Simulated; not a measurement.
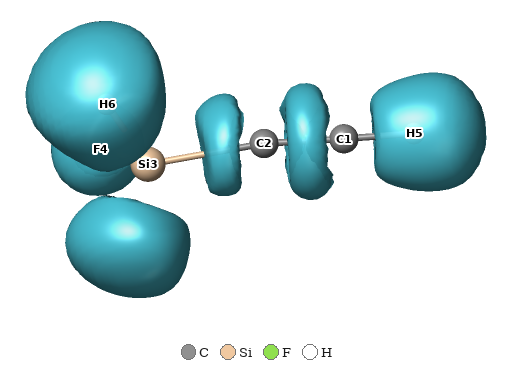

Figure. C2H2FSi (doublet). Isosurface of the electron localisation function at 0.8 (cyan), seen from one side. Core shells and regions of very low density are left out.

Computed with an electronic-structure code, UKS PBE-D4/def2-SVP.

Input file:

```
crystal:
  periodic: [false, false, false]
  atoms:
    - { symbol: C, position_ang: [0.1611, -0.7167, -1.6032] }
    - { symbol: C, position_ang: [0.1984, -0.2238, -0.5061] }
    - { symbol: Si, position_ang: [0.3036, 0.4798, 1.2092] }
    - { symbol: F, position_ang: [-0.4787, -0.4111, 2.2057] }
    - { symbol: H, position_ang: [-0.42801, 0.30288, -1.22605] }
    - { symbol: H, position_ang: [-0.1708, 1.8895, 1.2641] }
magnetization:
  spin_polarized: true
  initial_magnetization: 1
basis:
  gaussian: { orbitals: def2-SVP }
hamiltonian:
  xc: pbe
  dispersion: d4
relax:
  f_tol: 0.02
  max_steps: 50
output:
  orbitals: {}
```

Command:

```sh
dft run input.yaml --threads 2 --pin off --max-ram 3072MiB --backend cpu --events-out ev --progress --plain --runs-dir out
```

The fields are those of the run's last geometry, not of the input's.

Question: Where are the electrons localised?

Answer: The ELF exceeds this value in one region between bonded C–C atoms (shared pairs), one region between bonded C–Si atoms (shared pairs), two regions around hydrogen nuclei, one lobe on Si, pointing away from the bonds (non-bonding electrons) and one region wrapped around F (its lone pairs, merged into a ring or cap).

Values along some short contacts:
C–C (1.23 Å): the ELF peaks at about 0.85 between the atoms; a multiple bond. Si–F (1.64 Å): the ELF peaks at about 0.85 in the valence shell of F, 0.6 Å from its nucleus, and is about 0.45 at the midpoint.

Timing: the PBE-D4/def2-SVP relaxation behind this (6 atoms in its input) took 23 s (wall time) on 2 threads of Intel Xeon Platinum 8488C (Sapphire Rapids), with a peak memory of 0.17 GiB. The host was shared, and the program was a development build.
